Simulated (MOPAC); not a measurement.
**Geometry relaxation of C$_{2}$H$_{5}$AlN$_{2}$ (part 1 of 3)**

The run: geometry relaxation of C$_{2}$H$_{5}$AlN$_{2}$, SMILES NC#[C][AlH][NH2]. Method and program: PM6-D3, closed shell, dispersion D3 (MOPAC 23.2.5).

The atoms were displaced at random from an optimised geometry.

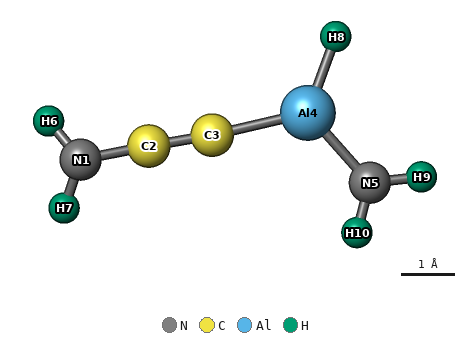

Figure 1. The starting structure (ball-and-stick view, seen on its broad side; atoms are numbered from 1 in the order of the input). Sticks mark near contacts.

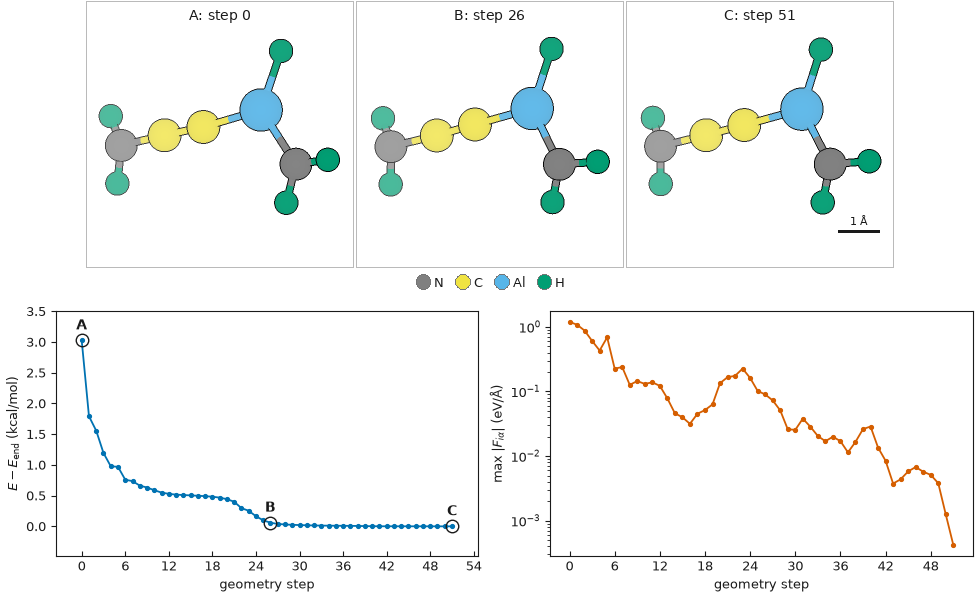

Figure 2. Frames of the relaxation (ball-and-stick view, seen at a tilt) above the curves, on which the letters mark them (steps are counted from 0).

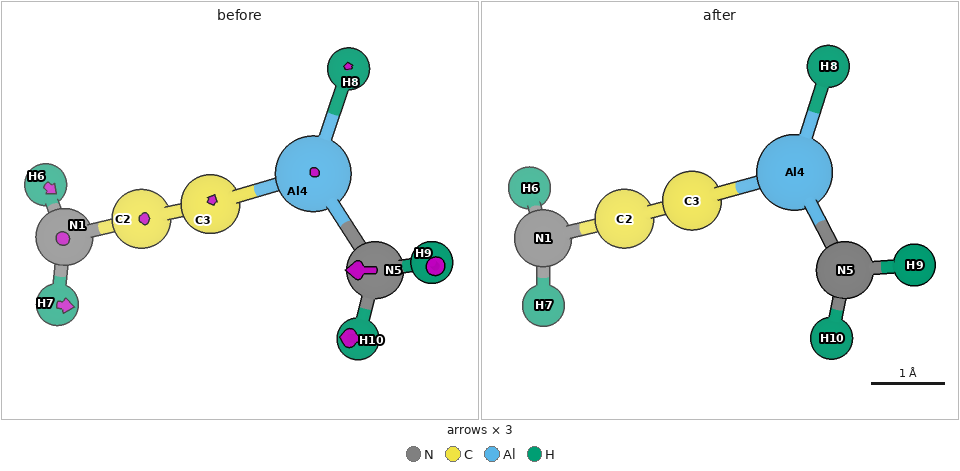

Figure 3. Before (left) and after (right) the relaxation, at one scale (ball-and-stick view, seen at a tilt). The pink arrows give the displacements, magnified 3 times. N5 moves most after the best rigid fit: 0.18 Å. Largest moves by element: N 0.18 Å, H 0.16 Å, C 0.06 Å, Al 0.04 Å. Distances before and after: N1–C2 1.337 → 1.372 Å, C2–C3 1.232 → 1.203 Å, N1–H6 0.992 → 1.018 Å, Al4–N5 1.786 → 1.770 Å. Among the angles that change: Al4–N5–H9 125.2° → 118.9°, Al4–N5–H10 123.8° → 117.9°, H6–N1–H7 115.0° → 110.1°. The energy falls by 3.03 kcal/mol in 51 geometry steps. The largest force component goes from 1.2 to 0.00042 eV/Å. (Atoms are counted from 1 in the order of the input.)

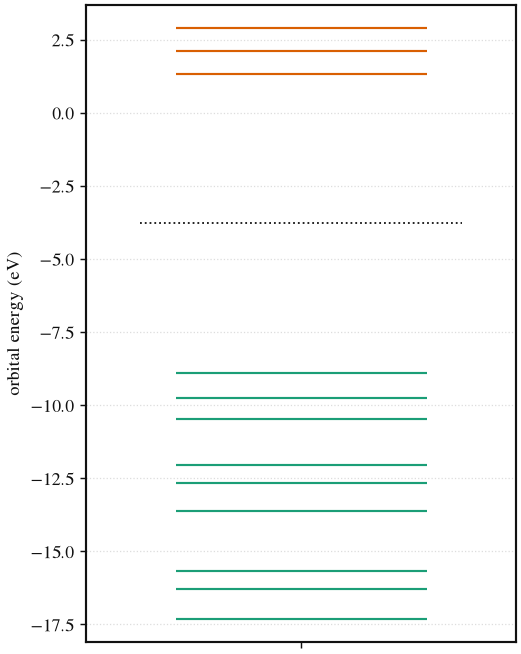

Figure 4. Orbital energies near the frontier; the dotted line parts filled from empty levels, and levels within 0.02 eV of each other stand side by side. Highest filled −8.90 eV, lowest empty 1.32 eV, 10.22 eV apart.

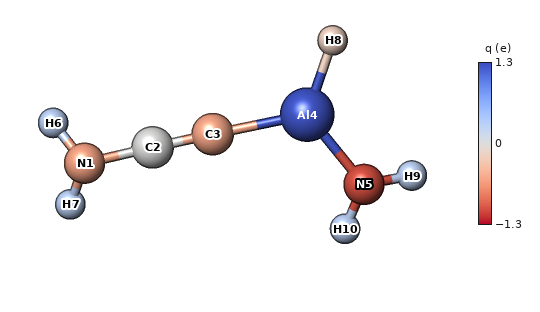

Figure 5. Mulliken charges, as the colour of each atom (ball-and-stick view, seen at an oblique angle; atoms are numbered from 1 in the order of the input). By element: N −1.04 to −0.57, C −0.55 to −0.01, Al +1.24 and H −0.19 to +0.29 e.

These pictures come from the run below.

### Input file (run.mop)
```
GNORM=0.05 PRECISE SINGLET CHARGE=0 DISP CYCLES=300 MULLIK PM6-D3 THREADS=1 AUX(PRECISION=6)
C2H5AlN2

N      1.972358    -0.938272    -2.011935
C      1.079323    -0.697526    -1.047136
C      0.291039    -0.432902    -0.138728
Al    -0.874433    -0.121174     1.303815
N     -1.572314     1.511108     1.499380
H      2.113516    -1.893730    -2.237246
H      1.983170    -0.306173    -2.801271
H     -1.286201    -1.225243     2.319777
H     -2.222710     1.775209     2.204136
H     -1.372623     2.268991     0.899650
```

Launch command:
```bash
mopac run.mop
```

### Output
```
MOPAC v23.2.5
PM6-D3 CALCULATION RESULTS

 *  PM6-D3     - CORRECT DISPERSION USING D3 METHOD
 *  SINGLET    - SPIN STATE DEFINED AS A SINGLET
 *
 *
 *
 *                 CHARGE ON SYSTEM = 0
 *
 *
 *
 *  PRECISE    - TIGHTER CRITERIA TO BE USED
 *  THREADS=1  - MULTI-THREADING NOT USED
 *  CYCLES=    - DO A MAXIMUM OF 300 STEPS
 *  GNORM      - EXIT WHEN GRADIENT NORM DROPS BELOW 0.050
 *  AUX        - OUTPUT AUXILIARY INFORMATION
 *  DISP       - PRINT DISPERSION AND HYDROGEN BOND ENERGIES
 *  MULLIK     - THE MULLIKEN ANALYSIS TO BE PERFORMED
GNORM=0.05 PRECISE SINGLET CHARGE=0 DISP CYCLES=300 MULLIK PM6-D3 THREADS=1 AUX(PRECISION=6)
 C2H5AlN2

   ATOM   CHEMICAL          X               Y               Z
  NUMBER   SYMBOL      (ANGSTROMS)     (ANGSTROMS)     (ANGSTROMS)

     1       N          1.97235800  *  -0.93827200  *  -2.01193500  *
     2       C          1.07932300  *  -0.69752600  *  -1.04713600  *
     3       C          0.29103900  *  -0.43290200  *  -0.13872800  *
     4      Al         -0.87443300  *  -0.12117400  *   1.30381500  *
     5       N         -1.57231400  *   1.51110800  *   1.49938000  *
     6       H          2.11351600  *  -1.89373000  *  -2.23724600  *
     7       H          1.98317000  *  -0.30617300  *  -2.80127100  *
     8       H         -1.28620100  *  -1.22524300  *   2.31977700  *
     9       H         -2.22271000  *   1.77520900  *   2.20413600  *
    10       H         -1.37262300  *   2.26899100  *   0.89965000  *

          CARTESIAN COORDINATES

    NO.       ATOM           X           Y           Z

     1         N          1.9724     -0.9383     -2.0119
     2         C          1.0793     -0.6975     -1.0471
     3         C          0.2910     -0.4329     -0.1387
     4        Al         -0.8744     -0.1212      1.3038
     5         N         -1.5723      1.5111      1.4994
     6         H          2.1135     -1.8937     -2.2372
     7         H          1.9832     -0.3062     -2.8013
     8         H         -1.2862     -1.2252      2.3198
     9         H         -2.2227      1.7752      2.2041
    10         H         -1.3726      2.2690      0.8997

           Empirical Formula: C2 H5 N2 Al  =    10 atoms

      MOLECULAR POINT GROUP   :   C1

 SINGLET STATE CALCULATION

      RHF CALCULATION, NO. OF DOUBLY OCCUPIED LEVELS = 13

          Geometry optimization using EF

          DIAGONAL MATRIX USED AS START HESSIAN

 CYCLE:     1 TIME:   0.008 TIME LEFT:  2.00D  GRAD.:    62.991 HEAT:  86.54298
 CYCLE:     2 TIME:   0.004 TIME LEFT:  2.00D  GRAD.:    43.547 HEAT:  85.30989
 CYCLE:     3 TIME:   0.004 TIME LEFT:  2.00D  GRAD.:    41.168 HEAT:  85.07420
 CYCLE:     4 TIME:   0.000 TIME LEFT:  2.00D  GRAD.:    29.128 HEAT:  84.71150
 CYCLE:     5 TIME:   0.004 TIME LEFT:  2.00D  GRAD.:    19.783 HEAT:  84.49584
 CYCLE:     6 TIME:   0.000 TIME LEFT:  2.00D  GRAD.:    32.619 HEAT:  84.48614
 CYCLE:     7 TIME:   0.004 TIME LEFT:  2.00D  GRAD.:    12.392 HEAT:  84.27626
 CYCLE:     8 TIME:   0.004 TIME LEFT:  2.00D  GRAD.:    13.036 HEAT:  84.25404
 CYCLE:     9 TIME:   0.000 TIME LEFT:  2.00D  GRAD.:     6.079 HEAT:  84.18041
 CYCLE:    10 TIME:   0.004 TIME LEFT:  2.00D  GRAD.:     8.087 HEAT:  84.14965
 CYCLE:    11 TIME:   0.000 TIME LEFT:  2.00D  GRAD.:     7.342 HEAT:  84.10567
 CYCLE:    12 TIME:   0.004 TIME LEFT:  2.00D  GRAD.:     5.734 HEAT:  84.06751
 CYCLE:    13 TIME:   0.000 TIME LEFT:  2.00D  GRAD.:     6.675 HEAT:  84.04645
 CYCLE:    14 TIME:   0.000 TIME LEFT:  2.00D  GRAD.:     3.879 HEAT:  84.03401
 CYCLE:    15 TIME:   0.004 TIME LEFT:  2.00D  GRAD.:     2.012 HEAT:  84.02739
 CYCLE:    16 TIME:   0.000 TIME LEFT:  2.00D  GRAD.:     1.810 HEAT:  84.02161
 CYCLE:    17 TIME:   0.004 TIME LEFT:  2.00D  GRAD.:     1.930 HEAT:  84.01569
 CYCLE:    18 TIME:   0.000 TIME LEFT:  2.00D  GRAD.:     2.254 HEAT:  84.00908
 CYCLE:    19 TIME:   0.000 TIME LEFT:  2.00D  GRAD.:     2.325 HEAT:  84.00001
 CYCLE:    20 TIME:   0.004 TIME LEFT:  2.00D  GRAD.:     3.787 HEAT:  83.98548
 CYCLE:    21 TIME:   0.000 TIME LEFT:  2.00D  GRAD.:     7.466 HEAT:  83.96023
 CYCLE:    22 TIME:   0.004 TIME LEFT:  2.00D  GRAD.:     8.897 HEAT:  83.91828
 CYCLE:    23 TIME:   0.000 TIME LEFT:  2.00D  GRAD.:    11.037 HEAT:  83.81376
 CYCLE:    24 TIME:   0.000 TIME LEFT:  2.00D  GRAD.:    10.386 HEAT:  83.77174
 CYCLE:    25 TIME:   0.004 TIME LEFT:  2.00D  GRAD.:     7.337 HEAT:  83.68168
 CYCLE:    26 TIME:   0.000 TIME LEFT:  2.00D  GRAD.:     4.383 HEAT:  83.61645
 CYCLE:    27 TIME:   0.004 TIME LEFT:  2.00D  GRAD.:     3.515 HEAT:  83.57701
 CYCLE:    28 TIME:   0.000 TIME LEFT:  2.00D  GRAD.:     2.899 HEAT:  83.55705
 CYCLE:    29 TIME:   0.000 TIME LEFT:  2.00D  GRAD.:     2.154 HEAT:  83.54850
 CYCLE:    30 TIME:   0.004 TIME LEFT:  2.00D  GRAD.:     1.469 HEAT:  83.54272
 CYCLE:    31 TIME:   0.000 TIME LEFT:  2.00D  GRAD.:     1.484 HEAT:  83.53873
 CYCLE:    32 TIME:   0.004 TIME LEFT:  2.00D  GRAD.:     1.559 HEAT:  83.53487
 CYCLE:    33 TIME:   0.004 TIME LEFT:  2.00D  GRAD.:     1.217 HEAT:  83.53201
 CYCLE:    34 TIME:   0.000 TIME LEFT:  2.00D  GRAD.:     0.924 HEAT:  83.53020
 CYCLE:    35 TIME:   0.004 TIME LEFT:  2.00D  GRAD.:     0.892 HEAT:  83.52893
 CYCLE:    36 TIME:   0.000 TIME LEFT:  2.00D  GRAD.:     0.884 HEAT:  83.52776
 CYCLE:    37 TIME:   0.004 TIME LEFT:  2.00D  GRAD.:     0.749 HEAT:  83.52668
 CYCLE:    38 TIME:   0.000 TIME LEFT:  2.00D  GRAD.:     0.682 HEAT:  83.52560
 CYCLE:    39 TIME:   0.000 TIME LEFT:  2.00D  GRAD.:     0.945 HEAT:  83.52413
 CYCLE:    40 TIME:   0.004 TIME LEFT:  2.00D  GRAD.:     1.275 HEAT:  83.52205
 CYCLE:    41 TIME:   0.000 TIME LEFT:  2.00D  GRAD.:     1.111 HEAT:  83.51977
 CYCLE:    42 TIME:   0.004 TIME LEFT:  2.00D  GRAD.:     0.532 HEAT:  83.51910
 CYCLE:    43 TIME:   0.000 TIME LEFT:  2.00D  GRAD.:     0.400 HEAT:  83.51887
 CYCLE:    44 TIME:   0.000 TIME LEFT:  2.00D  GRAD.:     0.228 HEAT:  83.51880
 CYCLE:    45 TIME:   0.004 TIME LEFT:  2.00D  GRAD.:     0.175 HEAT:  83.51872
 CYCLE:    46 TIME:   0.000 TIME LEFT:  2.00D  GRAD.:     0.273 HEAT:  83.51858
 CYCLE:    47 TIME:   0.004 TIME LEFT:  2.00D  GRAD.:     0.332 HEAT:  83.51843
 CYCLE:    48 TIME:   0.000 TIME LEFT:  2.00D  GRAD.:     0.290 HEAT:  83.51821
 CYCLE:    49 TIME:   0.000 TIME LEFT:  2.00D  GRAD.:     0.198 HEAT:  83.51808
 CYCLE:    50 TIME:   0.004 TIME LEFT:  2.00D  GRAD.:     0.165 HEAT:  83.51796
 CYCLE:    51 TIME:   0.000 TIME LEFT:  2.00D  GRAD.:     0.053 HEAT:  83.51793
 CYCLE:    52 TIME:   0.004 TIME LEFT:  2.00D  GRAD.:     0.022 HEAT:  83.51793

     GRADIENT =  0.02230 IS LESS THAN CUTOFF =  0.05000

 -------------------------------------------------------------------------------
 GNORM=0.05 PRECISE SINGLET CHARGE=0 DISP CYCLES=300 MULLIK PM6-D3 THREADS=1 AUX(PRECISION=6)
 C2H5AlN2

     GEOMETRY OPTIMISED USING EIGENVECTOR FOLLOWING (EF).
     SCF FIELD WAS ACHIEVED

                              PM6-D3 CALCULATION

          FINAL HEAT OF FORMATION =         83.51793 KCAL/MOL =     349.43903 KJ/MOL

          TOTAL ENERGY            =     -16622.57483 KCAL/MOL = ELECTRONIC ENERGY + CORE-CORE REPULSION
          ENERGY OF ATOMS         =      16695.09709 KCAL/MOL
                              SUM =         72.52226 KCAL/MOL
          DISPERSION ENERGY       =         -1.00432 KCAL/MOL
                              SUM =         71.51793 KCAL/MOL = FINAL HEAT OF FORMATION

     *    WARNING - An energy term is incorrect or missing!

     *    FINAL HEAT OF FORMATION     =     83.51793 KCAL/MOL
     *    SUM OF CONTRIBUTIONS TO HoF =     71.51793 KCAL/MOL
     *                     DIFFERENCE =     12.00000 KCAL/MOL

          TOTAL ENERGY            =       -720.82307 EV
          ELECTRONIC ENERGY       =      -2219.09486 EV
          CORE-CORE REPULSION     =       1498.27179 EV
          COSMO AREA              =        133.85 SQUARE ANGSTROMS
          COSMO VOLUME            =        117.96 CUBIC ANGSTROMS

          GRADIENT NORM           =          0.02230          =       0.00705 PER ATOM
          IONIZATION POTENTIAL    =          8.898812 EV
          HOMO LUMO ENERGIES (EV) =         -8.899  1.320
          NO. OF FILLED LEVELS    =         13
          MOLECULAR WEIGHT        =         84.0564         POINT GROUP:  C1

          MOLECULAR DIMENSIONS (Angstroms)

            Atom       Atom       Distance
            H     9    H     6     7.10688
            H     8    H     7     4.04532
            H     9    N     1     0.40564

          SCF CALCULATIONS        =         58

          WALL-CLOCK TIME         =      0.102 SECONDS
          COMPUTATION TIME        =      0.100 SECONDS

   ATOM   CHEMICAL          X               Y               Z
  NUMBER   SYMBOL      (ANGSTROMS)     (ANGSTROMS)     (ANGSTROMS)

     1       N          2.00037262  *  -0.89108813  *  -1.98434615  *
     2       C          1.04069076  *  -0.68167779  *  -1.02610667  *
     3       C          0.26371174  *  -0.47734281  *  -0.13003668  *
     4      Al         -0.89516647  *  -0.12751924  *   1.32125820  *
     5       N         -1.45125712  *   1.54042517  *   1.52626827  *
     6       H          2.07074921  *  -1.86451389  *  -2.27274684  *
     7       H          1.88891792  *  -0.29189661  *  -2.79912423  *
     8       H         -1.26969871  *  -1.26144099  *   2.31800317  *
     9       H         -2.33142848  *   1.70937333  *   2.01163112  *
    10       H         -1.36413314  *   2.17388135  *   0.73135105  *

                             CARTESIAN COORDINATES

   1    N        2.000372623    -0.891088129    -1.984346146
   2    C        1.040690760    -0.681677792    -1.026106670
   3    C        0.263711744    -0.477342812    -0.130036677
   4   Al       -0.895166468    -0.127519240     1.321258198
   5    N       -1.451257116     1.540425171     1.526268272
   6    H        2.070749210    -1.864513891    -2.272746838
   7    H        1.888917920    -0.291896615    -2.799124225
   8    H       -1.269698711    -1.261440990     2.318003166
   9    H       -2.331428480     1.709373328     2.011631121
  10    H       -1.364133144     2.173881355     0.731351054

           Empirical Formula: C2 H5 N2 Al  =    10 atoms

      MOLECULAR POINT GROUP   :   C1

                  EIGENVALUES
 -31.51134 -29.76848 -25.12471 -18.54446 -17.30744 -16.27841 -15.66537 -13.61143
 -12.67242 -12.03835 -10.47587  -9.75204  -8.89881   1.31975   2.12147   2.87790
   3.04749   3.50379   4.83368   5.80421   6.16252   6.61223   7.14986   7.50484
   7.72685 102.27179 102.36111 102.77288 104.37902 104.40900

              NET ATOMIC CHARGES AND DIPOLE CONTRIBUTIONS

  ATOM NO.   TYPE          CHARGE      No. of ELECS.   s-Pop       p-Pop       d-Pop
    1          N          -0.410289        5.4103     1.52467     3.88562
    2          C          -0.003921        4.0039     1.08361     2.92031
    3          C          -0.362516        4.3625     1.22981     3.13271
    4         Al           0.607435        2.3926     0.92323     1.42042     0.04891
    5          N          -0.687724        5.6877     1.54399     4.14373
    6          H           0.229356        0.7706     0.77064
    7          H           0.228879        0.7711     0.77112
    8          H          -0.081779        1.0818     1.08178
    9          H           0.238810        0.7612     0.76119
   10          H           0.241750        0.7583     0.75825
 DIPOLE           X         Y         Z       TOTAL
 POINT-CHG.    -1.640    -0.255    -0.365     1.700
 HYBRID        -0.623     0.002    -1.685     1.796
 SUM           -2.264    -0.252    -2.050     3.065

          ATOMIC ORBITAL ELECTRON POPULATIONS

     Atom    s        px        py        pz      x^2-y^2     xz        z^2       yz        xy
    1  N   1.52467   1.47090   1.19515   1.21957
    2  C   1.08361   0.90860   1.05035   0.96136
    3  C   1.22981   1.09531   0.96205   1.07534
    4 Al   0.92323   0.33950   0.59032   0.49060   0.01120   0.00856   0.00717   0.01244   0.00954
    5  N   1.54399   1.41654   1.32996   1.39724
    6  H   0.77064
    7  H   0.77112
    8  H   1.08178
    9  H   0.76119
   10  H   0.75825

           MULLIKEN POPULATION ANALYSIS

        MULLIKEN POPULATIONS AND CHARGES

      NO.  ATOM   POPULATION      CHARGE
        1    N     5.569289     -0.569289
        2    C     4.005439     -0.005439
        3    C     4.553042     -0.553042
        4   Al     1.764350      1.235650
        5    N     6.038899     -1.038899
        6    H     0.713982      0.286018
        7    H     0.714542      0.285458
        8    H     1.189895     -0.189895
        9    H     0.727188      0.272812
       10    H     0.723373      0.276627

 *                    *
 * JOB ENDED NORMALLY *
 *                    *

 TOTAL JOB TIME:             0.10 SECONDS

 == MOPAC DONE ==
```

### Trajectory as extended XYZ (Å, eV, eV/Å), 52 frames, from step=0 to step=51
```
10
Properties=species:S:1:pos:R:3:forces:R:3 step=0 energy=3.75286
N     1.9724   -0.9383   -2.0119    0.9601   0.2638  -0.4552
C     1.0793   -0.6975   -1.0471   -1.1941   0.4468   1.0183
C     0.2910   -0.4329   -0.1387    0.2439  -0.1461  -0.1896
Al   -0.8744   -0.1212    1.3038   -0.5148   0.8724   0.2448
N    -1.5723    1.5111    1.4994    0.4240  -1.0256  -0.0799
H     2.1135   -1.8937   -2.2372    0.0837  -0.5199  -0.3125
H     1.9832   -0.3062   -2.8013   -0.1032  -0.0649  -0.0398
H    -1.2862   -1.2252    2.3198    0.0812  -0.0594  -0.0580
H    -2.2227    1.7752    2.2041   -0.2526  -0.1559   0.4013
H    -1.3726    2.2690    0.8996    0.2718   0.3888  -0.5294
10
Properties=species:S:1:pos:R:3:forces:R:3 step=1 energy=3.69939
N     1.9837   -0.9373   -2.0231   -0.0437   0.2645   1.0786
C     1.0648   -0.6926   -1.0276    0.5226  -0.0765  -0.9909
C     0.2940   -0.4371   -0.1442   -0.3939   0.0753   0.5780
Al   -0.8803   -0.1084    1.3066   -0.0461  -0.0716   0.0170
N    -1.5652    1.4941    1.4971   -0.1079   0.3942  -0.0305
H     2.1142   -1.9032   -2.2444   -0.0614  -0.2298  -0.2545
H     1.9821   -0.3080   -2.8024   -0.2000   0.0089  -0.1796
H    -1.2855   -1.2265    2.3179    0.1176   0.0150  -0.1318
H    -2.2252    1.7728    2.2123    0.0341  -0.2940   0.1045
H    -1.3686    2.2753    0.8887    0.1786  -0.0860  -0.1908
10
Properties=species:S:1:pos:R:3:forces:R:3 step=2 energy=3.68917
N     1.9859   -0.9337   -2.0101    0.5113  -0.0639   0.0033
C     1.0637   -0.6927   -1.0441   -0.8762   0.3118   0.7571
C     0.2910   -0.4386   -0.1361    0.5362  -0.2155  -0.5804
Al   -0.8812   -0.1057    1.3082   -0.0225  -0.2098   0.0430
N    -1.5629    1.4920    1.4956   -0.2363   0.6837   0.0025
H     2.1134   -1.9108   -2.2541   -0.1078   0.1033  -0.0874
H     1.9787   -0.3090   -2.8084   -0.1546  -0.1092   0.0339
H    -1.2831   -1.2269    2.3148    0.0978  -0.0089  -0.0914
H    -2.2254    1.7668    2.2183    0.1381  -0.2776  -0.0358
H    -1.3652    2.2761    0.8797    0.1141  -0.2139  -0.0448
```
